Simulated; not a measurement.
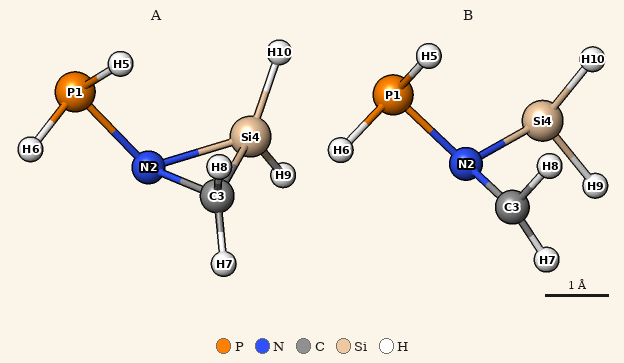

Two geometries of CH₆NPSi, drawn at one scale. One is the start of a relaxation, the other its converged end. The picture is a ball-and-stick view, seen at a tilt.

These are results of RKS PBE0/STO-3G, not measurements. Settings: no spin polarisation; force threshold 0.02 eV/Å; at most 40 steps.

### Which geometry has the lower energy?

Structure A is the relaxed one. The run prepares the start of a later molecular dynamics calculation, from a guessed geometry. After 9 accepted moves (11 points after the start) the energy has fallen by 77.7 kcal/mol. Largest force component: 4.6 eV/Å at the start, 0.014 eV/Å at the end. The line search rejected the trial steps at points 7, 9 of the run, counted from 0. The atom that moves furthest after the best rigid fit is Si4 (0.49 Å). Largest moves by element: Si 0.49 Å, C 0.36 Å, H 0.33 Å, N 0.17 Å, P 0.13 Å. Near-neighbour distances that change, for instance: C3–Si4 2.388 → 1.821 Å, P1–Si4 2.763 → 3.107 Å, P1–N2 1.661 → 1.795 Å, N2–C3 1.416 → 1.532 Å. New bonds form, among them: C3–Si4 (2.39 → 1.82 Å). Bond angles that change, for instance: C3–N2–Si4 101.0° → 66.2°, P1–N2–Si4 111.9° → 120.6°, N2–Si4–H10 114.6° → 120.7°.

Limits of the set-up: STO-3G is a minimal basis, so the numbers are rough.

Cost: the PBE0/STO-3G relaxation behind this (10 atoms in its input) needed 25 s of wall time on one thread of Intel Xeon Platinum 8259CL (Skylake/Cascade Lake), with a peak memory of 0.15 GiB. The command was `dft run input.yaml --threads 1 --pin off --max-ram 2048MiB --backend cpu --events-out ev --progress --plain --runs-dir out`. The host was shared with other jobs. The program was a development build.
